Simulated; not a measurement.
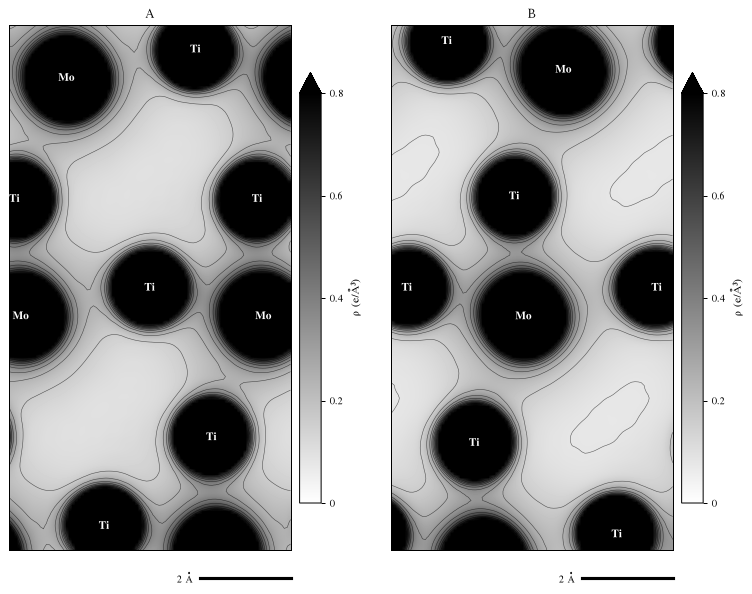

Ti$_{6}$Mo. The valence electron density of two cells that differ in size and shape, on the (001) plane of each (indices in the axes of the calculation cell), at one length scale and on one colour scale; one has 17.5 and the other 19.2 Å³ an atom.

Theory: DFT PBE, scalar-relativistic, plane waves, PAW.

The density is the valence pseudo-density of a PAW calculation; it isn't the true density close to the nuclei.

The larger cell:

```
Ti Mo
1.0
     4.19693   -3.57260    0.00000
     4.19693    3.57260    0.00000
     0.00000    0.00000    8.97116
Ti Mo
12 2
Direct
  0.50423 0.12524 0.75000
  0.49577 0.87476 0.25000
  0.87476 0.49577 0.75000
  0.12524 0.50423 0.25000
  0.18356 0.18356 0.50000
  0.18356 0.18356 0.00000
  0.81644 0.81644 0.50000
  0.81644 0.81644 0.00000
  0.67056 0.32944 0.44801
  0.67056 0.32944 0.05199
  0.32944 0.67056 0.94801
  0.32944 0.67056 0.55199
  0.99078 0.00922 0.75000
  0.00922 0.99078 0.25000
```

The smaller cell: a = 5.352 Å, b = 5.352 Å, c = 8.694 Å, α = 90.00°, β = 90.00°, γ = 79.14°.

### Which panel shows the smaller cell, and what does the compression change?

Panel A is the smaller cell, by 9 % in volume. From the larger cell to the smaller, the shortest Ti–Mo contact goes from 2.66 to 2.59 Å, and the density at its midpoint from 0.33 to 0.36 e/Å³; the pressure goes from −9 to 0.0 GPa.

Wall-clock times with 14 atoms in the input: PBE cell relaxation, 82 s on 4 threads; PBE fixed-volume relaxation, 4.4 min on one thread. They ran on Intel Xeon 6975P-C (Granite Rapids). Launch command of the longer: `dft run input.yaml --threads 1 --pin off --max-ram 2560MiB --backend cpu --events-out ev --progress --plain --runs-dir out`. Each time covers all that its run computed. The hosts were shared, so the times are rough. The program was a development build.
